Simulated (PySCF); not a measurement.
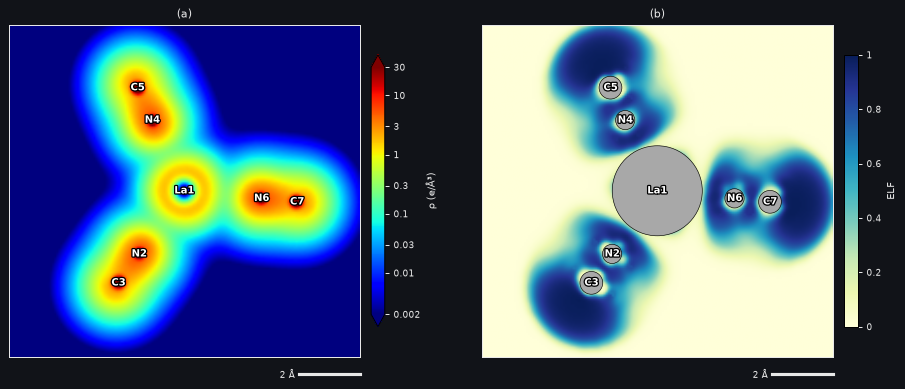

Figure. C$_{3}$LaN$_{3}$ (charge −1). (a) electron density; (b) electron localisation function on the molecular plane. Grey discs cover the atomic cores in the ELF map.

Core potentials replace the inner electrons of La.

Method: RKS PBE0, La lcecp-0-SVP with ECP47, N def2-SVP, C def2-SVP; non-relativistic Hamiltonian with scalar-relativistic core potentials where named; density fitting in PySCF.

Input

```
mol = gto.M(atom='''
La     0.00000    -0.00000    -0.00000
N      2.56968     0.00001    -0.00000
C      3.74978     0.00002    -0.00000
N     -1.28485     2.22540    -0.00000
C     -1.87490     3.24740    -0.00000
N     -1.28483    -2.22542     0.00000
C     -1.87488    -3.24741     0.00000''',
    basis={'La': 'lcecp-0-SVP', 'N': 'def2-SVP', 'C': 'def2-SVP'},
    ecp={'La': 'lcecp-0-SVP'},
    charge=-1, spin=0)
mf = dft.RKS(mol, xc='PBE0')
mf.grids.atom_grid = (75, 302)  # f atoms: at least (60, 302), unpruned
mf = mf.density_fit()  # La AutoAux, N def2-universal-JKFIT, C def2-universal-JKFIT
mf.conv_tol = 1e-09; mf.max_cycle = 55
mf.kernel(dm0)
```

Command:

```sh
OMP_NUM_THREADS=2 python run.py
```

Q: Interpret the plot.

A:
- The plane passes through La, N and C nuclei.
- C–N (1.18 Å): ρ at the midpoint is about 3.4 e/Å³; the ELF peaks at about 0.90 between the atoms (a short, multiple covalent bond).
- La–N (2.57 Å): ρ at the midpoint is about 0.31 e/Å³; the ELF peaks at about 0.95 in the valence shell of N, 0.7 Å from its nucleus, and drops to about 0.15 between the two atoms: a largely ionic contact.
- The ELF also peaks beside C3, C7 and C5, away from the bonds: lone-pair regions.

Cost: the PySCF run behind this (7 atoms in its input) took 20 s of wall time on 2 threads of Arm Neoverse V1. The host was shared with other jobs.
